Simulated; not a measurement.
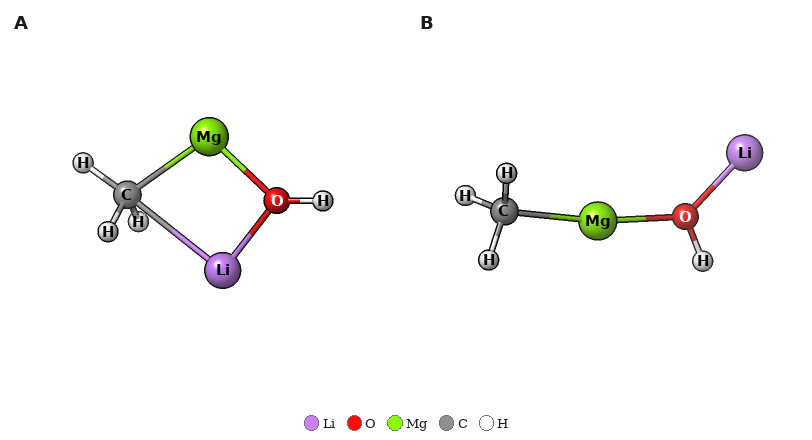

2 stationary structures of one formula. State: charge +1, singlet. Geometries: PBE0-D4/def2-TZVP. Electronic energies: RHF-CCSD(T) (frozen core)/def2-TZVPP, without zero-point energy. No frequency run is at hand to confirm each as a minimum. Each is one conformer, not always the lowest.

### Rank them by energy, lowest first.

B is lowest; A lies 24.4 kJ/mol above it (Cs).

Give E(B) − E(A) in kJ/mol at these levels too: PBE0-D4/def2-TZVP; ωB97M-V/def2-TZVPP; B3LYP-D4/def2-TZVPP; r2SCAN-D4/def2-TZVPP; PBE0-D4/def2-TZVPP; RHF-CCSD(T) (frozen core)/def2-TZVPP; PBE-D4/def2-TZVPP.

```json
{"level": "PBE0-D4/def2-TZVP", "E(B) − E(A) (kJ/mol)": "−22.2"}
{"level": "ωB97M-V/def2-TZVPP", "E(B) − E(A) (kJ/mol)": "−21.2"}
{"level": "B3LYP-D4/def2-TZVPP", "E(B) − E(A) (kJ/mol)": "−24.3"}
{"level": "r2SCAN-D4/def2-TZVPP", "E(B) − E(A) (kJ/mol)": "−17.6"}
{"level": "PBE0-D4/def2-TZVPP", "E(B) − E(A) (kJ/mol)": "−21.3"}
{"level": "RHF-CCSD(T) (frozen core)/def2-TZVPP", "E(B) − E(A) (kJ/mol)": "−24.4"}
{"level": "PBE-D4/def2-TZVPP", "E(B) − E(A) (kJ/mol)": "−21.7"}
```

Cost: 14 timed runs behind this (inputs of 8 atoms) took 1.8 to 54 s of wall time each (median 3.8 s), on 2 threads of Arm Neoverse V2. For example: PBE-D4/def2-TZVPP (2 runs), 1.8 to 1.9 s each; CCSD(T)/def2-TZVPP (2 runs), 51 to 54 s each. This isn't a like-for-like benchmark. The hosts were shared, and the program was a development build.
